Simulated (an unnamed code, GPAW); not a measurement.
## Br/Au(110): simulated STM images

Wanted: filled- and empty-state images of Br/Au(110), with its work function.

Calculated with GPAW 26.7.0 and the unnamed code; GPAW, PAW setups; slab in vacuum, in the first sound run; inputs show where later runs differ.

## (1) The starting structure

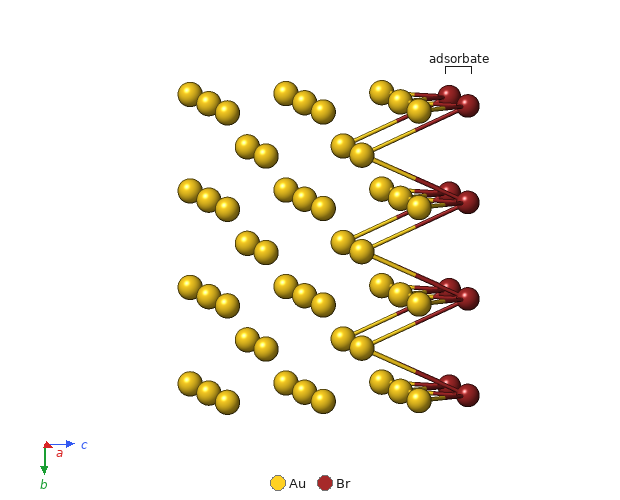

Start, viewed from the side, with the c axis across the page; gold yellow, bromine red. 2×3×1 cells are drawn. Some periodic images of atoms are drawn too.

The cell holds 6 atoms: 5 Au and 1 Br. Its edges and angles: a = 4.080 Å, b = 2.885 Å, c = 25.520 Å, α = 90.0°, β = 90.0°, γ = 90.0°. Vacuum lies along c.

## (2) Relaxing the atoms

The atoms are relaxed first, since the surface dipole, and with it the work function, follows the positions of the outer layers. The lowest 3 atoms are held at bulk positions and keep their forces.

File run.py:

```python
import json
import numpy as np
from ase import Atoms
from ase.constraints import FixAtoms
from ase.optimize import BFGS
from gpaw import GPAW, PW

slab = Atoms(
    ['Au', 'Au', 'Au', 'Au', 'Au', 'Br'],
    positions=[
        [0.00000, 0.00000, 9.00000],
        [2.04000, 1.44250, 10.44250],
        [0.00000, 0.00000, 11.88500],
        [2.04000, 1.44250, 13.32749],
        [0.00000, 0.00000, 14.76999],
        [2.04000, 0.00000, 16.52035]],
    cell=[[4.08, 0.0, 0.0], [0.0, 2.885, 0.0], [0.0, 0.0, 25.52035]],
    pbc=[True, True, False])

slab.calc = GPAW(mode=PW(400), xc='PBE', kpts={'size': (8, 11, 1), 'gamma': True},
                 occupations={'name': 'fermi-dirac', 'width': 0.1}, nbands='140%',
                 convergence={'density': 0.0001}, maxiter=200,
                 poissonsolver={'dipolelayer': 'xy'},
                 symmetry={'tolerance': 1e-3, 'extra_ids': [1, 1, 1, 0, 0, 0]}, txt='slab.txt')
result = {}
slab.set_constraint(FixAtoms([0, 1, 2]))
path = []
opt = BFGS(slab, maxstep=0.2)
opt.attach(lambda: path.append((slab.get_potential_energy(), slab.positions.tolist(), slab.get_forces().tolist())))
result['relaxed'] = bool(opt.run(fmax=0.05, steps=30))
result['path'] = path
energy = slab.get_potential_energy()
fermi = slab.calc.get_fermi_level()
v = slab.calc.get_electrostatic_potential().mean((0, 1)) - fermi
n = slab.calc.get_pseudo_density().mean((0, 1))
L = slab.cell[2, 2]
z = np.arange(len(v)) * L / len(v)
low, high = slab.positions[:, 2].min(), slab.positions[:, 2].max()
below, above = np.interp([low - 6.8, high + 6.8], z, v)
slopes = [np.interp(x, z, np.gradient(v, z)) for x in (low - 6.8, high + 6.8)]
eps = np.array([[slab.calc.get_eigenvalues(k, s) for k in range(len(slab.calc.get_ibz_k_points()))]
                for s in range(slab.calc.get_number_of_spins())]) - fermi
top, bottom = eps[eps < 0].max(), eps[eps > 0].min()
dipole = slab.get_dipole_moment()[2]
print(f'energy {energy:.4f} eV, Fermi level {fermi:.4f} eV, dipole {dipole:.5f} e A')
print(f'potential 6.8 A off the faces, from the Fermi level: lower {below:.4f} eV, upper {above:.4f} eV')
print(f'slope of the potential there: lower {slopes[0]:.5f}, upper {slopes[1]:.5f} eV/A')
print(f'nearest levels on the mesh: {top:.4f} and {bottom:.4f} eV')
print('magnetic moment', round(slab.get_magnetic_moment(), 3))
result.update(energy=energy, fermi=fermi, dipole=dipole, below=below, above=above, slopes=slopes, edges=[top, bottom],
              z=z.tolist(), v=v.tolist(), n=n.tolist(), positions=slab.positions.tolist(),
              forces=slab.get_forces(apply_constraint=False).tolist(), moments=slab.get_magnetic_moments().tolist())
json.dump(result, open('result.json', 'w'))
```

On the command line:

```
$ OMP_NUM_THREADS=1 OPENBLAS_NUM_THREADS=1 python run.py
```

Log:

```text
Step          Energy          fmax
BFGS:    0      -16.171545        0.880095
BFGS:    1      -16.182371        0.831696
BFGS:    2      -16.284943        0.377802
BFGS:    3      -16.302006        0.463378
BFGS:    4      -16.311029        0.485874
BFGS:    5      -16.319373        0.459094
BFGS:    6      -16.332433        0.359266
BFGS:    7      -16.347994        0.160823
BFGS:    8      -16.354900        0.084057
BFGS:    9      -16.356287        0.055425
BFGS:   10      -16.356408        0.048711
energy -16.3268 eV, Fermi level -0.2557 eV, dipole -0.04196 e A
potential 6.8 A off the faces, from the Fermi level: lower 5.0049 eV, upper 5.6201 eV
slope of the potential there: lower 0.00018, upper -0.00016 eV/A
nearest levels on the mesh: -0.0812 and 0.0134 eV
magnetic moment 0.0
```

Wall time 12 min (1 thread of Intel Xeon 6975P-C (Granite Rapids), shared host); peak memory 0.36 GiB.

The steps of the relaxation:

| step | energy less that of the first step (eV) | largest force (eV/Å) |
| --- | --- | --- |
| 1 | 0.0000 | 0.8801 |
| 2 | -0.0109 | 0.8317 |
| 3 | -0.1165 | 0.3778 |
| 4 | -0.1357 | 0.4634 |
| 5 | -0.1465 | 0.4859 |
| 6 | -0.1560 | 0.4591 |
| 7 | -0.1695 | 0.3593 |
| 8 | -0.1844 | 0.1608 |
| 9 | -0.1899 | 0.0841 |
| 10 | -0.1902 | 0.0554 |
| 11 | -0.1902 | 0.0487 |

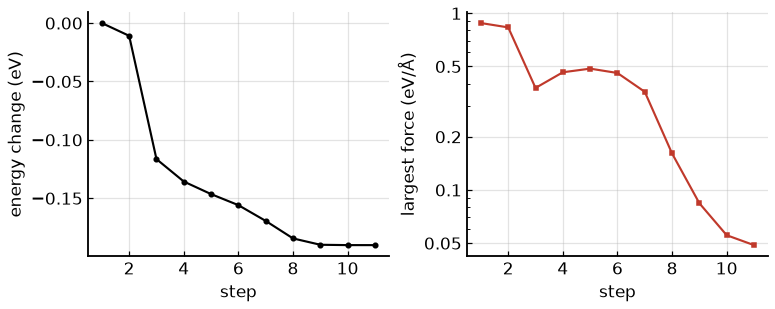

Energy and largest force along the relaxation.

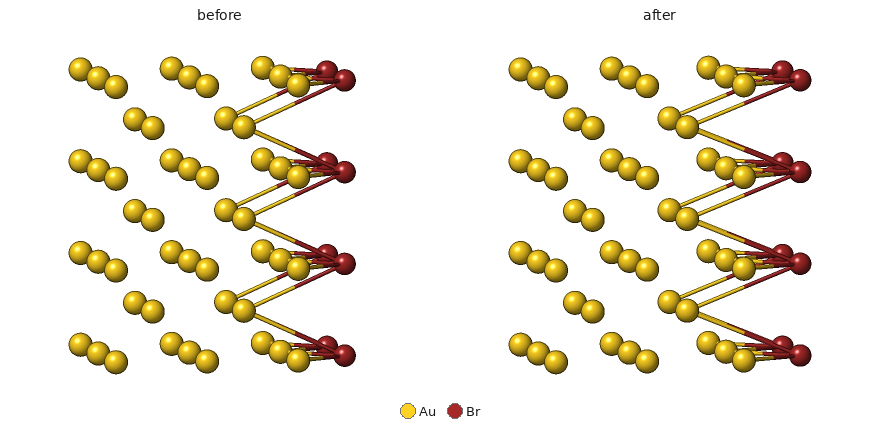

Before and after, at one scale.

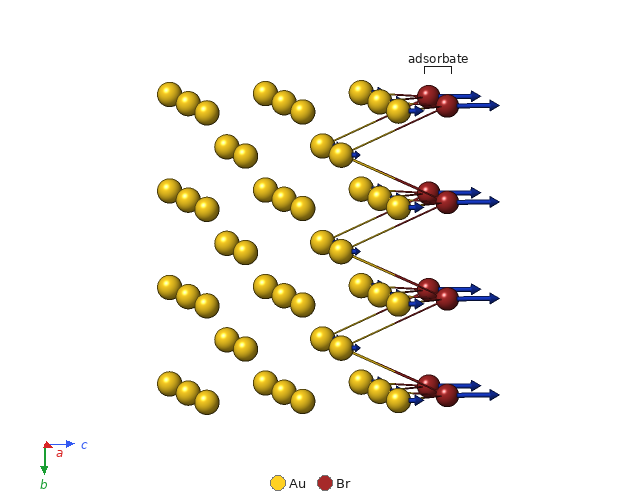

Displacements in the relaxation, exaggerated; the longest in the cell stands for 0.49 Å. 2×3×1 cells are drawn. Some periodic images of atoms are drawn too.

The atoms that moved most (Å):

```csv
atom,dx,dy,dz,length
Br6,0.000,0.000,0.493,0.493
Au5,0.000,0.000,0.178,0.178
Au4,0.000,0.000,0.107,0.107
```

Final coordinates:

```xyz
6
Lattice="4.0800 0.0000 0.0000 0.0000 2.8850 0.0000 0.0000 0.0000 25.5203" Properties=species:S:1:pos:R:3
Au    0.0000    0.0000    9.0000
Au    2.0400    1.4425   10.4425
Au    0.0000    0.0000   11.8850
Au    2.0400    1.4425   13.4346
Au    0.0000    0.0000   14.9483
Br    2.0400    0.0000   17.0132
```

Numbers from this step:

- dipole along the normal: -0.04196 e·Å
- levels nearest the Fermi level on the mesh: -0.08124, 0.01338 eV from the Fermi level
- upper work function: 5.620 eV
- lower work function: 5.005 eV

The electrostatic potential energy of an electron (without an applied field's), less the Fermi level, planar mean oscillates, so the rows of the table below give means over windows of 1.49 Å about each position, cut where the curve ends. Its maxima inside the range that stand out by 2 % of the span (Å: eV): 9.7: -5.99, 11.2: -6.25, 12.7: -4.68, 14.1: -4.97, 16.1: 1.20. Its minima: 9.0: -12.8, 10.4: -13.5, 11.9: -13.4, 13.4: -13.1, 14.9: -12.7, 17.0: -12.7.

The electrostatic potential energy of an electron (without an applied field's), less the Fermi level, planar mean by z; means over each step:

```csv
z (Å),"electrostatic potential energy of an electron (without an applied field's), less the Fermi level, planar mean (eV)"
0.74,5.04
2.23,5.00
3.72,5.01
5.21,5.00
6.70,4.88
8.19,-1.48
9.68,-9.61
11.17,-9.93
12.66,-8.69
14.15,-8.81
15.64,-3.93
17.13,-6.22
18.62,4.97
20.11,5.61
21.60,5.62
23.09,5.62
24.58,5.61
```

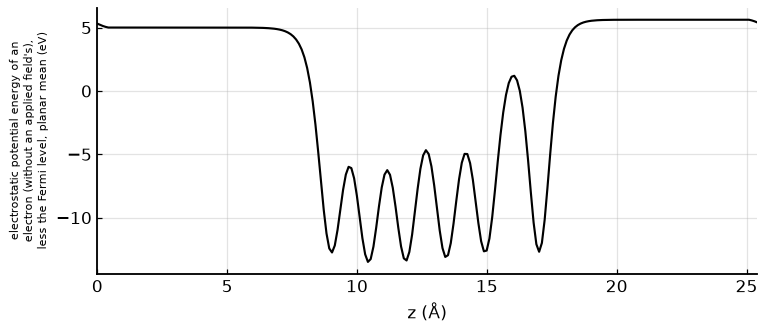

Electrostatic potential energy of an electron (without an applied field's), less the Fermi level, planar mean, plotted against z.

The pseudo valence density, planar mean oscillates, so the rows of the table below give means over windows of 1.49 Å about each position, cut where the curve ends. Its maxima inside the range that stand out by 2 % of the span (Å: e/Å³): 8.9: 0.797, 10.4: 0.847, 11.9: 0.840, 13.4: 0.831, 14.9: 0.808, 16.6: 0.344, 17.2: 0.326. Its minima: 9.8: 0.492, 11.1: 0.497, 12.8: 0.441, 14.2: 0.455, 16.0: 0.212, 17.0: 0.307.

Table of pseudo valence density, planar mean by z; means over each step:

```
z (Å)  pseudo valence density, planar mean (e/Å³)
 3.72                                      1.9e-6
 5.21                                      9.7e-5
 6.70                                     0.00558
 8.19                                       0.283
 9.68                                       0.646
11.17                                       0.650
12.66                                       0.597
14.15                                       0.610
15.64                                       0.406
17.13                                       0.301
18.62                                      0.0363
20.11                                      3.4e-4
21.60                                      3.5e-6
```

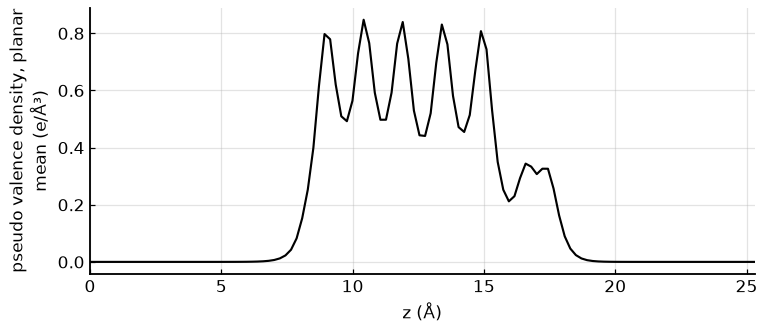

Pseudo valence density, planar mean against z.

The relaxation lowered the energy of the cell by 0.190 eV (energies extrapolated to zero smearing; the optimiser's log prints free energies). The largest force left on a free atom is 0.049 eV/Å.

## (3) The slab's potential

The work function is the vacuum plateau of the electrostatic potential less the Fermi level; a dipole layer lets the two faces have plateaus of their own.

run.py, as its differences from that of step 2:

```diff
@@ -3,4 +3,3 @@
 from ase import Atoms
-from ase.constraints import FixAtoms
-from ase.optimize import BFGS
+from ase.dft.stm import STM
 from gpaw import GPAW, PW
@@ -13,5 +12,5 @@
         [0.00000, 0.00000, 11.88500],
-        [2.04000, 1.44250, 13.32749],
-        [0.00000, 0.00000, 14.76999],
-        [2.04000, 0.00000, 16.52035]],
+        [2.04000, 1.44250, 13.43457],
+        [0.00000, 0.00000, 14.94834],
+        [2.04000, -0.00000, 17.01320]],
     cell=[[4.08, 0.0, 0.0], [0.0, 2.885, 0.0], [0.0, 0.0, 25.52035]],
@@ -21,12 +20,6 @@
                  occupations={'name': 'fermi-dirac', 'width': 0.1}, nbands='140%',
-                 convergence={'density': 0.0001}, maxiter=200,
+                 convergence={'density': 1e-05}, maxiter=200,
                  poissonsolver={'dipolelayer': 'xy'},
-                 symmetry={'tolerance': 1e-3, 'extra_ids': [1, 1, 1, 0, 0, 0]}, txt='slab.txt')
+                 symmetry={'tolerance': 1e-3}, txt='slab.txt')
 result = {}
-slab.set_constraint(FixAtoms([0, 1, 2]))
-path = []
-opt = BFGS(slab, maxstep=0.2)
-opt.attach(lambda: path.append((slab.get_potential_energy(), slab.positions.tolist(), slab.get_forces().tolist())))
-result['relaxed'] = bool(opt.run(fmax=0.05, steps=30))
-result['path'] = path
 energy = slab.get_potential_energy()
@@ -52,2 +45,16 @@
               forces=slab.get_forces(apply_constraint=False).tolist(), moments=slab.get_magnetic_moments().tolist())
+
+# Images need the states of the whole zone, up to time reversal
+slab.calc = slab.calc.fixed_density(symmetry={'point_group': False}, txt='states.txt',
+                                    convergence={'bands': 'CBM+1.3'})
+stm = STM(slab)
+result['stm'] = []
+for bias in [-1.0, 1.0]:
+    height = high + 3.0
+    current = stm.get_averaged_current(bias, height)
+    x, y, h = stm.scan(bias, current)
+    i, f = divmod(height / L * stm.ldos.shape[2], 1)
+    I = abs((1 - f) * stm.ldos[:, :, int(i)] + f * stm.ldos[:, :, int(i) + 1])
+    print(f'bias {bias} V: mean current at 3.0 A {current:.4e}, corrugation {np.ptp(h):.4f} A')
+    result['stm'].append(dict(bias=bias, current=current, h=(h - high).tolist(), I=I.tolist()))
 json.dump(result, open('result.json', 'w'))
```

Log:

```text
energy -16.3269 eV, Fermi level -0.2557 eV, dipole -0.04041 e A
potential 6.8 A off the faces, from the Fermi level: lower 5.0052 eV, upper 5.6209 eV
slope of the potential there: lower 0.00000, upper -0.00005 eV/A
nearest levels on the mesh: -0.0814 and 0.0133 eV
magnetic moment 0.0
bias -1.0 V: mean current at 3.0 A 2.1732e-05, corrugation 0.7872 A
bias 1.0 V: mean current at 3.0 A 1.7842e-05, corrugation 0.8372 A
```

Wall time 3.2 min (1 thread); peak memory 0.63 GiB.

Numbers from this step:

- dipole along the normal: -0.04041 e·Å
- levels nearest the Fermi level on the mesh: -0.08138, 0.01326 eV from the Fermi level
- upper work function: 5.621 eV
- corrugation -1: 0.7872 Å
- corrugation 1: 0.8372 Å

The electrostatic potential energy of an electron (without an applied field's), less the Fermi level, planar mean oscillates, so the rows of the table below give means over windows of 1.49 Å about each position, cut where the curve ends. Its maxima inside the range that stand out by 2 % of the span (Å: eV): 9.7: -5.99, 11.2: -6.25, 12.7: -4.68, 14.1: -4.97, 16.1: 1.20. Its minima: 9.0: -12.8, 10.4: -13.5, 11.9: -13.4, 13.4: -13.1, 14.9: -12.7, 17.0: -12.7.

Table of electrostatic potential energy of an electron (without an applied field's), less the Fermi level, planar mean by z; means over each step:

```csv
z (Å),"electrostatic potential energy of an electron (without an applied field's), less the Fermi level, planar mean (eV)"
0.74,5.04
2.23,5.01
3.72,5.01
5.21,5.00
6.70,4.88
8.19,-1.48
9.68,-9.61
11.17,-9.93
12.66,-8.69
14.15,-8.81
15.64,-3.93
17.13,-6.22
18.62,4.97
20.11,5.61
21.60,5.62
23.09,5.62
24.58,5.61
```

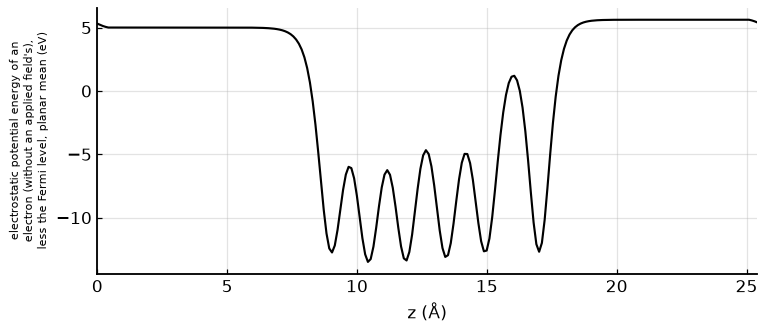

Electrostatic potential energy of an electron (without an applied field's), less the Fermi level, planar mean against z.

The pseudo valence density, planar mean oscillates, so the rows of the table below give means over windows of 1.49 Å about each position, cut where the curve ends. Its maxima inside the range that stand out by 2 % of the span (Å: e/Å³): 8.9: 0.797, 10.4: 0.847, 11.9: 0.840, 13.4: 0.831, 14.9: 0.808, 16.6: 0.344, 17.2: 0.326. Its minima: 9.8: 0.492, 11.1: 0.497, 12.8: 0.441, 14.2: 0.455, 16.0: 0.212, 17.0: 0.307.

The pseudo valence density, planar mean by z; means over each step:

```
z (Å)  pseudo valence density, planar mean (e/Å³)
 3.72                                      1.9e-6
 5.21                                      9.7e-5
 6.70                                     0.00558
 8.19                                       0.283
 9.68                                       0.646
11.17                                       0.650
12.66                                       0.597
14.15                                       0.610
15.64                                       0.406
17.13                                       0.301
18.62                                      0.0363
20.11                                      3.4e-4
21.60                                      3.4e-6
```

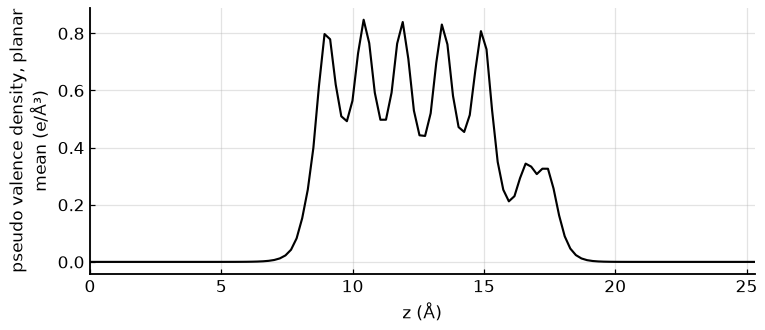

Pseudo valence density, planar mean against z.

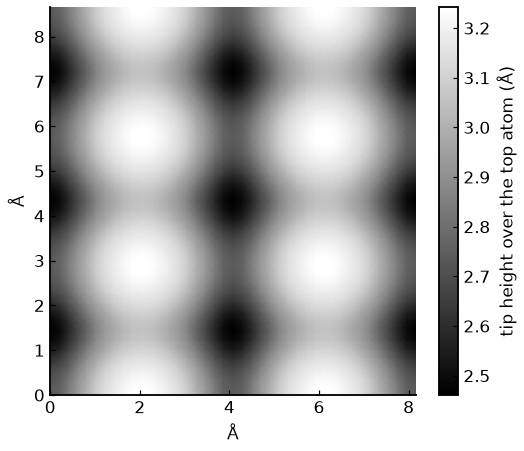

Tip height over the top atom over a1 and a2. Sample bias -1 V, constant current at the mean current 3.0 Å over the top atom. The cell is repeated, with its origin at the lower left corner.

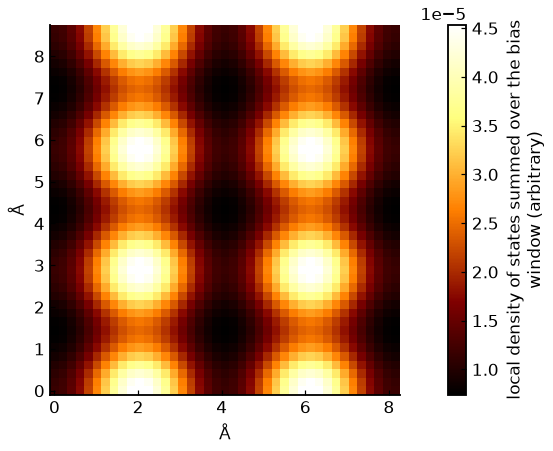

Local density of states summed over the bias window over a1 and a2. Sample bias -1 V, constant height 3.0 Å over the top atom. The cell is repeated, with its origin at the lower left corner.

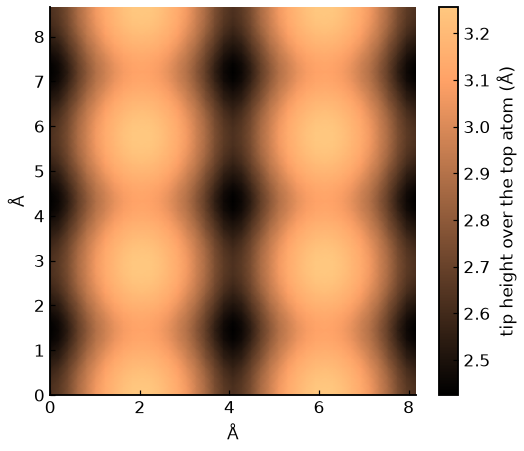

Tip height over the top atom over a1 and a2. Sample bias 1 V, constant current at the mean current 3.0 Å over the top atom. The cell is repeated, with its origin at the lower left corner.

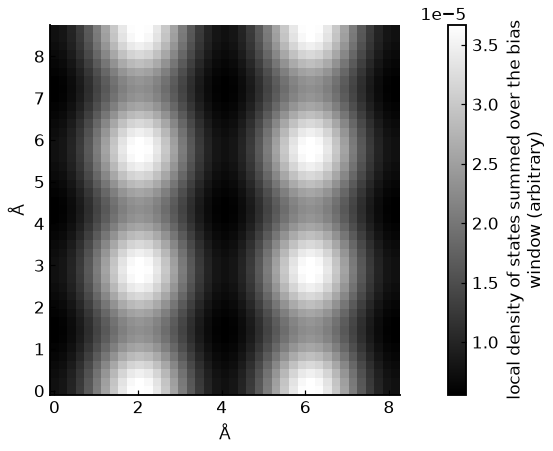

Local density of states summed over the bias window over a1 and a2. Sample bias 1 V, constant height 3.0 Å over the top atom. The cell is repeated, with its origin at the lower left corner.

Force by atom:

```csv
atom,x (eV/Å),y (eV/Å),z (eV/Å),size
Au1,0.000,0.000,-0.140,0.140
Au2,0.000,0.000,-0.581,0.581
Au3,0.000,0.000,0.705,0.705
Au4,0.000,0.000,0.049,0.049
Au5,0.000,0.000,-0.028,0.028
Br6,0.000,0.000,-0.002,0.002
```

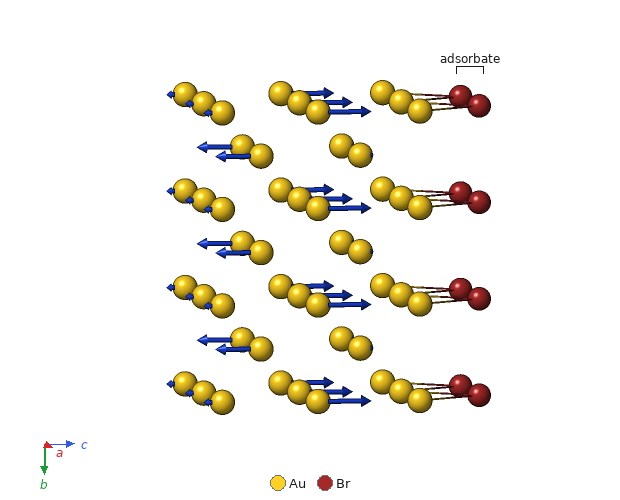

Force as arrows, the longest 0.705 eV/Å. 2×3×1 cells are drawn. Some periodic images of atoms are drawn too.

The potential is flat to 4.9e-5 eV/Å where it is read, so the vacuum is wide enough.

[end of part 1 of 2]

[Logs are printed without paths, hosts, clocks, repeated set-up lines and the standing remarks that a program may print on its own settings, such as how far it seeks lower states.]

[Hosts, paths, dates, database ids (printed as entryN), source tags and the programs' standing remarks are cut or masked in the printed files.]
